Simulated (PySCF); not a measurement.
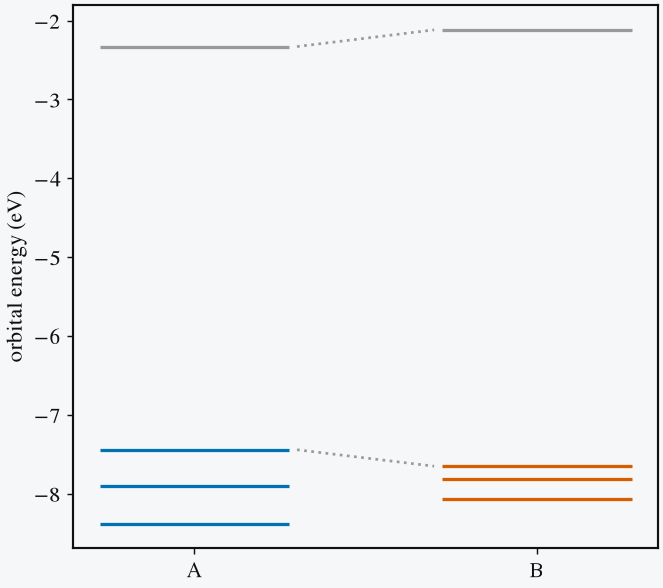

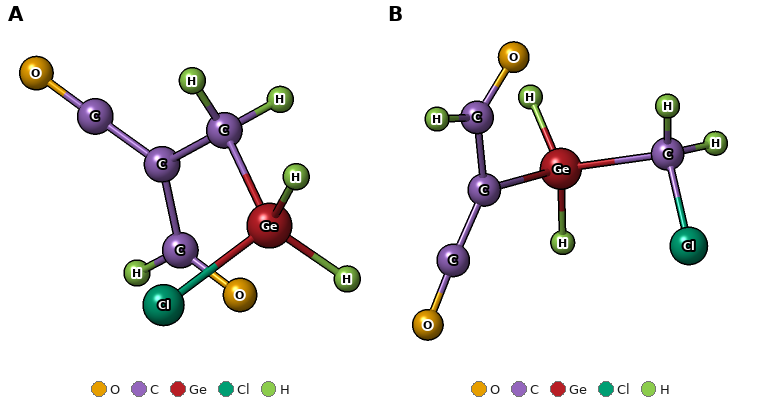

Related molecules: A is C₄H₅ClGeO₂, SMILES O=C=C(C=O)[CH2][GeH2][Cl], singlet; B is C₄H₅ClGeO₂, SMILES O=C=[C](C=O)[GeH2][CH2]Cl, singlet. Frontier orbital energies, B3LYP/def2-SVPD in PySCF, at a GFN2-xTB geometry (no frequency check); drawn are at most three filled levels and, in grey, the LUMO with any level within 0.03 eV of it; dotted lines join the HOMOs and the LUMOs.

### What does the change do to the frontier levels?

From A to B the HOMO falls by 0.21 eV and the LUMO rises by 0.21 eV, so the separation goes from 5.11 to 5.53 eV.

Limits of at least one run: one conformer of a flexible molecule; the tight-binding geometry is rougher than a DFT one and adds to the error.

Cost: two timed runs behind this (TDDFT B3LYP/def2-SVPD; inputs of 13 atoms) needed 1.7 min of wall time each, on one thread of Arm Neoverse N1. The hosts were shared with other jobs.
